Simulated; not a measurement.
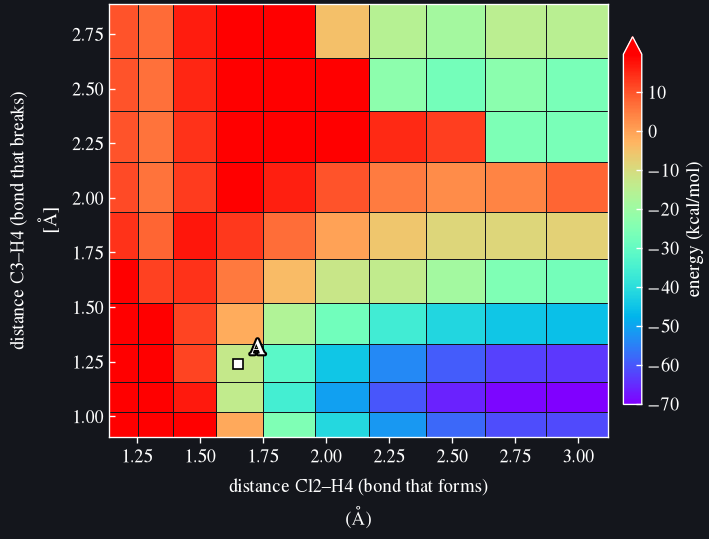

The reacting system CH3BCl2 (fragments CH₃BCl₂ where the first distance is long, CH₂BCl + ClH where the second is long). 
- The first coordinate is: distance Cl2–H4 (bond that forms); the second: distance C3–H4 (bond that breaks).
- Relaxed at each point: all other coordinates.
- Grid: 10 × 10 points.
- Points are written as (first, second).
- Energies: kcal/mol, counted from a guessed transition structure relaxed with its forming and breaking bonds held.
- Energies and slopes of some neighbouring points disagree (a jump in structure or state, or too coarse a mesh). The reference is spin-restricted, so regions where a bond is pulled apart into radicals lie too high.
- Level of theory: RKS BHLYP-D4/def2-SVP.

In the figure: one coloured cell a grid point, one colour for all values above the top of the scale, the point A.

> Is A at rest? If not, where is it pushed?

A, at (1.653 Å, 1.238 Å), is not a stationary point. The computed force is 113 kcal/mol for each Å towards larger values of the first coordinate and 44 kcal/mol for each Å towards smaller values of the second coordinate.

Timing: the run behind this (7 atoms in its input) took 28 min on one thread of Arm Neoverse V2. Launch command: `dft run input.yaml --threads 1 --pin off --max-ram 2560MiB --backend cpu --events-out ev --progress --plain --runs-dir out`. The host was shared, and the program was a development build.
